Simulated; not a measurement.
# Si (hcp type): how the settings move a single-point run

How sensitive is a single-point run of Si (hcp type) to its settings? A reference run comes first, then one run with altered input.

Computed with an electronic-structure code (reference: DFT, LDA, all-electron LAPW, scalar-relativistic, unless a step's input says otherwise).

1 further run of the same task is left out (it didn't finish). Runs told in other sessions of the task aren't counted.

### Step 1. Starting point

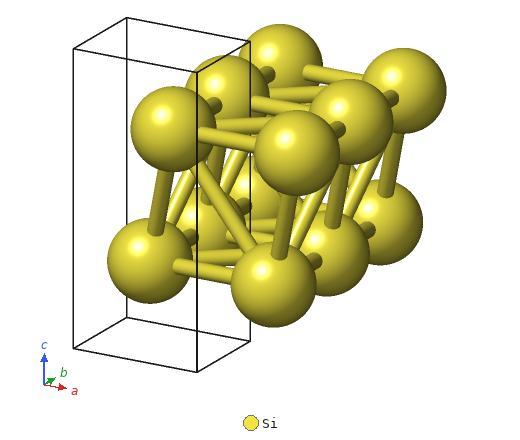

Start, viewed slightly off an axis; silicon yellow. 2×3×1 cells are drawn.

Structure file:

```
Si
1.0
     2.14413    0.00000    0.00000
    -1.07206    1.85687    0.00000
     0.00000    0.00000    3.60319
Si
2
Direct
  0.33333 0.66667 0.25000
  0.66667 0.33333 0.75000
```

### Step 2. Baseline

Input file input.yaml:

```yaml
crystal:
  lattice:
    - [2.1441262725, 0.0, 0.0]
    - [-1.0720631363, 1.8568678209, 0.0]
    - [0.0, 0.0, 3.603191735]
  atoms:
    - { symbol: Si, position: [0.3333333333, 0.6666666667, 0.25] }
    - { symbol: Si, position: [0.6666666667, 0.3333333333, 0.75] }
kpoints:
  mp_grid: { grid: [15, 15, 8] }
scf:
  occupations: { method: fermi_dirac, width: 0.1 }
hamiltonian:
  xc: lda
  pseudopotentials: { kind: all_electron, lapw: { basis_error: 0.001 } }
output:
  forces: true
  stress: true
  eigenvalues: true
  populations: true
```

The run is started by

```bash
$ dft run input.yaml --threads 1 --pin off --max-ram 2048MiB --backend cpu --events-out ev --progress --plain --runs-dir out
```

Excerpt of the output:

```text
[...]
Basis set: ecut = 289.92530075558534 eV, 149 PW (Γ), exchange–correlation at level 2
[...]
k-points: 135 of 1800
[...]
SCF iter   1: F=—  HF=-15723.446492 eV  |F-HF|=—  |Δ(HF+E_count)|=         —  Δρ=2.91e-2  dr2=4.67e-2  ethr=1.93e-4  ⟨swp⟩=3.1  Hψ=15995  notcnv=0
preconditioner: auto → none  [metal: Δε(μ)=0.073 eV  Ē_g=16.011 eV  σ=0.100 eV  W_gap=0.18  n_scr=2 (ndim 8)  ℏωp=27.7 eV  f_vac=0.000  D(μ)=0.57/eV (n_scr^D=2)  sad-step TF]
SCF iter   2: F=—  HF=-15723.353572 eV  |F-HF|=—  |Δ(HF+E_count)|=   9.29e-2  Δρ=1.72e-2  dr2=1.85e-2  ethr=1.93e-4  ⟨swp⟩=2.0  Hψ=5471  notcnv=0
[...]
SCF iter   4: F=—  HF=-15723.328442 eV  |F-HF|=—  |Δ(HF+E_count)|=   5.44e-5  Δρ=3.64e-4  dr2=7.99e-6  ethr=1.04e-6  ⟨swp⟩=2.0  Hψ=5457  notcnv=0
SCF iter   5: F=-15723.328443 eV  HF=-15723.328443 eV  |F-HF|=6.29e-9  |Δ(HF+E_count)|=   4.70e-7  Δρ=2.05e-5  dr2=2.42e-8  ethr=3.33e-8  ⟨swp⟩=2.0  Hψ=5457  notcnv=0
[...]
SCF converged after 5 iterations
Free energy (F): -15723.328443 eV
[...]
E sigma→0 (E₀):  -15723.319180 eV
[...]
Fermi energy:    26.217040 eV
[...]
  P = ⅓ Tr σ = 270.5767 GPa (2705.767 kbar)
[...]
```

It took 10 s on 1 thread of Arm Neoverse V1, shared host; peak memory 0.3 GiB.

### Step 3. Variant: xc pbesol, accuracy medium

Changes to input.yaml since step 2:

```diff
@@ -13,3 +13,3 @@
 hamiltonian:
-  xc: lda
+  xc: pbesol
   pseudopotentials: { kind: all_electron, lapw: { basis_error: 0.001 } }
@@ -20 +20,2 @@
   populations: true
+accuracy: medium
```

The run is started by

```bash
$ dft run input.yaml --threads 1 --pin off --max-ram 2048MiB --backend cpu --events-out ev --progress --plain --runs-dir out
```

What it wrote:

```text
Si: projections on atomic orbitals take those of the free atom 1s2 2s2 2p6 3s2 3p2, of charge +0.00 (hamiltonian.pseudopotentials.projection_atoms)
LAPW: plane waves up to 8.713 Å⁻¹, error target 1.0e-3 eV per atom; small_component_spin mean_spin; Si in spheres of 1.072 Å, 12 of its electrons in bands, Dirac shells []
Engine: dft
Pseudopotentials: kind: all_electron
Pseudopotential: Si, LAPW, valence charge 12, Koelling and Harmon's equation, gaussian nucleus
Functional definition: PBEsol
  exchange = pbesol_x
  correlation = pbesol_c
Crystal: 2 atoms, lattice volume = 14.346 Å³
Basis set: ecut = 289.2161532057427 eV, 147 PW (Γ), exchange–correlation at level 2
Bands: 16, of which v1, the nominal top of the filled ones, is band 12 counted from 1 (11 counted from 0)
Symmetry: 24 space group operations
Space group: P63/mmc (ITA 194), of the structure as read, at distance tolerance 2.4e-5 Å
k-points: 135 of 1800
Non-local potential: Si, projectors of the file, none
Initial density: superposition of atomic densities (chi_scale 0.1, normalization cell)
Initial wavefunctions: plane waves of lowest kinetic energy (no species holds an atomic orbital)
Functional: x = pbesol(κ = 0.804, μ = 0.12345679012345678), c = pbesol(β = 0.046)
iter 1 solved again at ethr=1.92e-4 eV; its pass at ethr=1.00e-1 eV (dr2=4.61e-2 eV) is discarded
SCF iter   1: F=—  HF=-15748.718113 eV  |F-HF|=—  |Δ(HF+E_count)|=         —  Δρ=2.89e-2  dr2=4.65e-2  ethr=1.92e-4  ⟨swp⟩=3.1  Hψ=15982  notcnv=0
preconditioner: auto → none  [metal: Δε(μ)=0.048 eV  Ē_g=16.076 eV  σ=0.100 eV  W_gap=0.12  n_scr=2 (ndim 8)  ℏωp=27.7 eV  f_vac=0.000  D(μ)=0.57/eV (n_scr^D=2)  sad-step TF]
SCF iter   2: F=—  HF=-15748.628109 eV  |F-HF|=—  |Δ(HF+E_count)|=   9.00e-2  Δρ=1.70e-2  dr2=1.83e-2  ethr=1.92e-4  ⟨swp⟩=2.0  Hψ=5455  notcnv=0  defer=1
iter 3 solved again at ethr=9.43e-7 eV; its pass at ethr=7.64e-5 eV (dr2=2.26e-4 eV) is discarded
SCF iter   3: F=—  HF=-15748.603695 eV  |F-HF|=—  |Δ(HF+E_count)|=   2.44e-2  Δρ=1.88e-3  dr2=2.26e-4  ethr=9.43e-7  ⟨swp⟩=2.5  Hψ=10178  notcnv=0
SCF iter   4: F=—  HF=-15748.603642 eV  |F-HF|=—  |Δ(HF+E_count)|=   5.32e-5  Δρ=3.40e-4  dr2=7.12e-6  ethr=9.43e-7  ⟨swp⟩=2.0  Hψ=5447  notcnv=0
SCF iter   5: F=-15748.603642 eV  HF=-15748.603642 eV  |F-HF|=7.50e-9  |Δ(HF+E_count)|=   1.50e-7  Δρ=1.75e-5  dr2=1.87e-8  ethr=2.97e-8  ⟨swp⟩=2.0  Hψ=5447  notcnv=0
SCF 1 converged in 5 iterations: F = -15748.603642 eV  dr2 = 1.87e-8
SCF converged after 5 iterations
Free energy (F): -15748.603642 eV
Harris-Foulkes:  -15748.603642 eV  (|F-HF|=7.50e-9)
Internal energy: -15748.585189 eV  (E = F + TS)
E sigma→0 (E₀):  -15748.594416 eV
Entropy (-TS):   -0.018453 eV (-9.227 meV/atom)
Fermi energy:    26.383073 eV
--- Per-component energies (eV) ---
  E_band       = -1049.849981
  E_kinetic    = 15863.357036
  E_xc         = -1126.082436
  E_electrostatic = -30485.859789  (all electrons and nuclei)
  E_smearing   = -0.018453  (= −TS)
  E_closure    = 0.000000  (closes the sum)
  E_atoms      = -15744.421745  (free atoms, spherical and without spin; not in F)
  Σ components = -15748.603642   (vs F -15748.603642, Δ=0.00e0)
  Basis errors (estimates in eV, not in F): energy 3.3e-4 per atom: plane waves 3.0e-4 (1.5e-4 summed), levels above the bands 2.8e-31, relativity 1.3e-8, radial functions 2.7e-5, core shells 4.5e-14; eigenvalues (radial functions only) 1.6e-6; not estimated: angular momenta, meshes, grids; target (lapw.basis_error) 1.0e-3; muffin-tin radii Si 1.072 Å
--- Forces (eV/Å), atoms counted from 1 ---
  atom   1  Si    -0.00000000     0.00000000    -0.00000000
  atom   2  Si     0.00000000    -0.00000000     0.00000000
  max |Σ_I F_I| component: 9.25e-18 eV/Å
--- Stress (GPa, compression-positive) ---
      282.094634      -0.000000       0.000000
       -0.000000     282.094634       0.000000
        0.000000       0.000000     280.327755
  P = ⅓ Tr σ = 281.5057 GPa (2815.057 kbar)
--- Band table (eV; the first three rows and the last of 135) ---
  k-point 0: bands = ["-107.3129", "-107.2771", "-63.6245", "-63.4762", "-63.4762", "-63.4692", "-63.4560", "-63.4560", "4.3404", "14.1667", "15.8771", "40.3895", "40.4227", "40.4227", "41.7226", "41.7226"]
  k-point 1: bands = ["-107.3115", "-107.2784", "-63.6186", "-63.4754", "-63.4754", "-63.4752", "-63.4567", "-63.4567", "4.5135", "12.4565", "17.8698", "38.5374", "40.5103", "40.5103", "41.7334", "41.7334"]
  k-point 2: bands = ["-107.3076", "-107.2823", "-63.6019", "-63.4921", "-63.4732", "-63.4732", "-63.4589", "-63.4589", "5.0308", "10.3898", "20.7841", "34.9739", "40.7568", "40.7568", "41.7401", "41.7401"]
  k-point 134: bands = ["-107.2606", "-107.2606", "-63.5925", "-63.5925", "-63.5649", "-63.5649", "-63.4988", "-63.4988", "18.4876", "18.4876", "19.3934", "19.3934", "23.0878", "23.0878", "39.7605", "39.7605"]
--- Löwdin populations: 2 sites ---
  site symbol       q [e]
     0     Si     13.8124
     1     Si     13.8124
  spilling = 0.013402 (of n_electrons = 28.000000)
```

Run time: 9.9 s. Hardware: 1 thread of Arm Neoverse V1, shared host; peak memory 0.3 GiB.

Total energies don't compare across a change of functional; the pressure goes from 270.6 to 281.5 GPa. The accuracy level changed too.

### Step 4. All runs together

| run | ending | energy change | pressure (GPa) | gap (eV) | force (eV/Å) | cycles | time |
| --- | --- | --- | --- | --- | --- | --- | --- |
| reference | converged | - | 270.6 | 0.00 | 0.00 | 5 | 10 s |
| 1: xc pbesol, accuracy medium | converged | not comparable | 281.5 | 0.00 | 0.00 | 5 | 9.9 s |

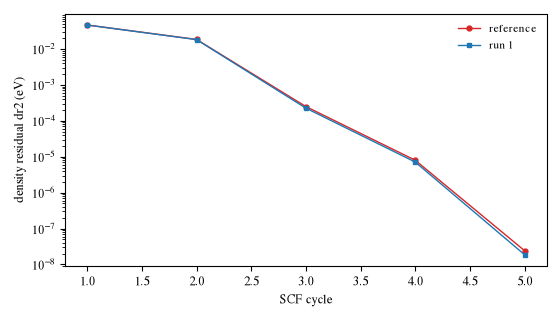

Residual by cycle in the longest SCF loop of each run; runs are numbered as in the table.

A change of functional puts the total energy on another scale; the pressure goes from 270.6 to 281.5 GPa. The accuracy level changed too. The structure is not at rest: the sound run finds 271 GPa, so these are no properties of the relaxed crystal. 
